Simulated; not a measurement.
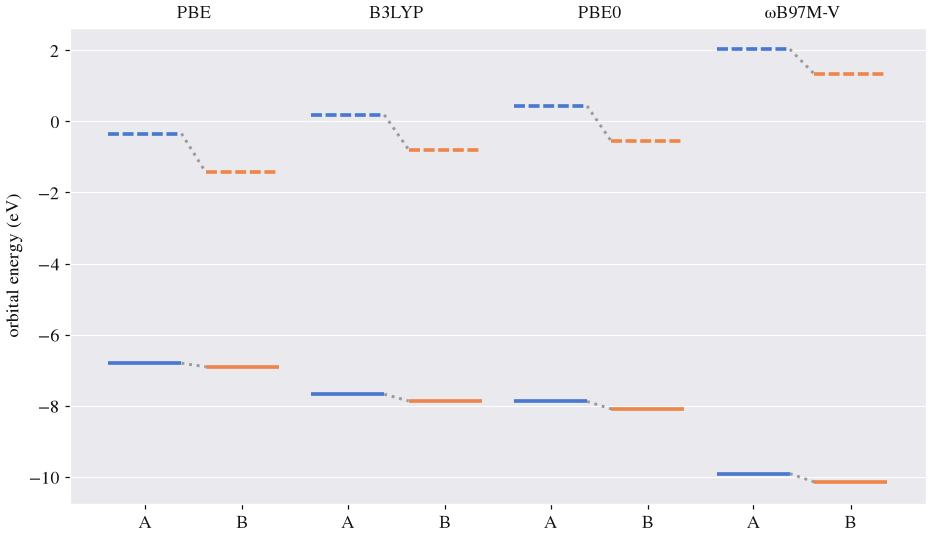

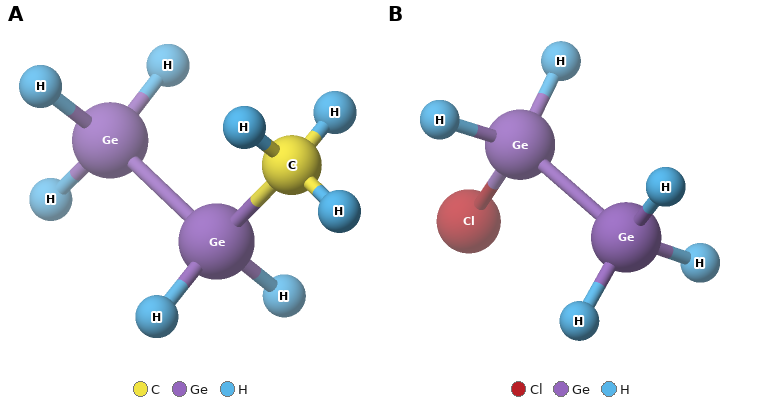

One change: A, CH₈Ge₂ (SMILES [CH3][GeH2][GeH3]), becomes B, Ge₂H₅Cl (SMILES [Cl][GeH2][GeH3]). CH₃ on Ge is replaced by Cl. HOMO (solid) and LUMO (dashed) computed in def2-TZVPP at PBE0-D4/def2-TZVP geometries, both minima by their frequencies, gas phase. Empty levels above zero depend strongly on the basis.

Question: What does the change do to HOMO and LUMO?

Answer: PBE: the HOMO falls by 0.10 eV, the LUMO falls by 1.09 eV, and the separation goes from 6.46 to 5.47 eV. B3LYP: the HOMO falls by 0.19 eV, the LUMO falls by 0.98 eV, and the separation goes from 7.86 to 7.07 eV. PBE0: the HOMO falls by 0.21 eV, the LUMO falls by 1.00 eV, and the separation goes from 8.31 to 7.52 eV. ωB97M-V: the HOMO falls by 0.23 eV, the LUMO falls by 0.70 eV, and the separation goes from 11.94 to 11.47 eV.

Question: Do the functionals agree on the effect?

Answer: They agree on the direction for both levels; the HOMO shift lies between −0.23 and −0.10 eV and the LUMO shift between −1.09 and −0.70 eV, while the separations themselves differ by up to 6.0 eV between functionals.
